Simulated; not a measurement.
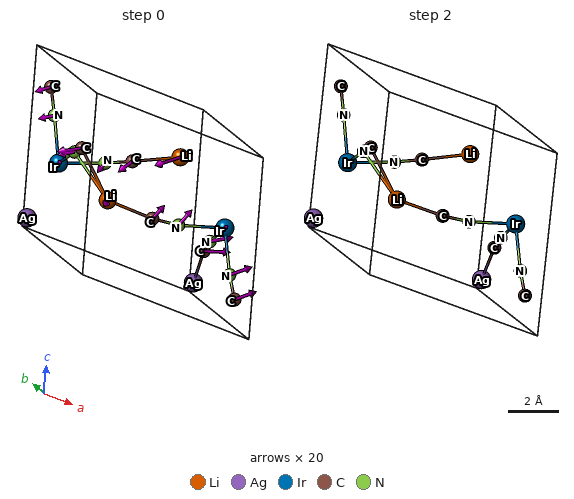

The structure of solid Li$_{2}$AgIrC$_{6}$N$_{6}$ (a generated structure, set up in P1) before (left) and after (right) a relaxation, at one scale. The purple arrows give the displacements (the part carried along by the change of the cell is left out), magnified 20 times.

A ball-and-stick model of the cell of the calculation, seen slightly off an axis.

Level of theory: DFT PBE, scalar-relativistic, plane waves, PAW.

Input
```yaml
crystal:
  lattice:
    - [7.2311879751, 0.0, 0.0]
    - [-3.6048076525, 7.1191469021, 0.0]
    - [-1.7694554449, -3.0452220109, 7.4961082781]
  atoms:
    - { symbol: Li, position: [0.1716762281, 0.1592757899, 0.4285085898] }
    - { symbol: Li, position: [0.8640667237, 0.9329546494, 0.7073671729] }
    - { symbol: Ag, position: [0.9935236758, 0.919875624, 0.0658550094] }
    - { symbol: Ir, position: [0.9970371599, 0.5054024903, 0.4787222342] }
    - { symbol: C, position: [0.0191077061, 0.7755420065, 0.8347899606] }
    - { symbol: C, position: [0.9908416418, 0.7910419042, 0.2730568072] }
    - { symbol: C, position: [0.5221416892, 0.7608761223, 0.6084065463] }
    - { symbol: C, position: [0.9634287444, 0.1747692192, 0.1606491101] }
    - { symbol: C, position: [0.0098411834, 0.1937003401, 0.6489575463] }
    - { symbol: C, position: [0.4825591539, 0.2710168396, 0.4086165881] }
    - { symbol: "N", position: [0.0189547771, 0.6864363667, 0.7010253342] }
    - { symbol: "N", position: [0.9825846773, 0.6849887293, 0.3514698442] }
    - { symbol: "N", position: [0.3276092323, 0.6642549007, 0.5547440694] }
    - { symbol: "N", position: [0.972845346, 0.3091318677, 0.2639170622] }
    - { symbol: "N", position: [0.0163768217, 0.3199120442, 0.5966258266] }
    - { symbol: "N", position: [0.6674052394, 0.3508211058, 0.4172882983] }
basis:
  ecutwfc: 420
kpoints:
  mp_grid: { grid: [4, 4, 4] }
hamiltonian:
  xc: pbe
scf:
  occupations: { method: gaussian, width: 0.02 }
output:
  forces: true
  stress: true
  eigenvalues: true
relax:
  adjacent_minimum: "off"
  f_tol: 0.01
  max_steps: 80
  cell: { stress_tol: 0.05 }
```

Launched with:
```bash
dft run input.yaml --threads 1 --pin off --max-ram 2560MiB --backend cpu --events-out ev --progress --plain --runs-dir out
```

What changed between the two?

The run was cut off at its time limit before the relaxation converged, so the last structure is only a point on the way. After 2 geometry steps the energy has fallen by 1.9 meV per cell of the calculation. The largest force component goes from 0.018 to 0.058 eV/Å. The pressure goes from 0.05 to −0.08 GPa. The atom that moves furthest relative to the cell is Li2 (0.069 Å roughly along [−3 −2 −1]). By element the largest moves are Li 0.069 Å, C 0.057 Å, N 0.052 Å, Ir 0.009 Å, Ag 0.004 Å. Cell: a 7.231 → 7.248 Å (+0.2 %), b 7.980 → 7.956 Å (−0.3 %), c 8.282 → 8.322 Å (+0.5 %), β 102.3° → 99.8°, γ 116.9° → 117.4°. Volume +1.8 %. Near-neighbour distances that change, for instance: Li1–C8 2.464 → 2.480 Å, Li2–C5 2.308 → 2.320 Å, Li1–C6 2.462 → 2.456 Å, Li1–N15 2.446 → 2.441 Å. Bond angles that change, for instance: C5–Li2–C7 111.9° → 115.2°, C8–Li1–C10 100.8° → 103.5°, C9–Li1–C10 139.5° → 137.3°. The space group stays P1 (No. 1).

Timing: the PBE cell relaxation behind this (16 atoms in its input) was stopped at its time limit after 5 min of wall time on one thread of AMD EPYC 7R13 (Zen 3), with a peak memory of 1.1 GiB. The host was shared, and the program was a development build.
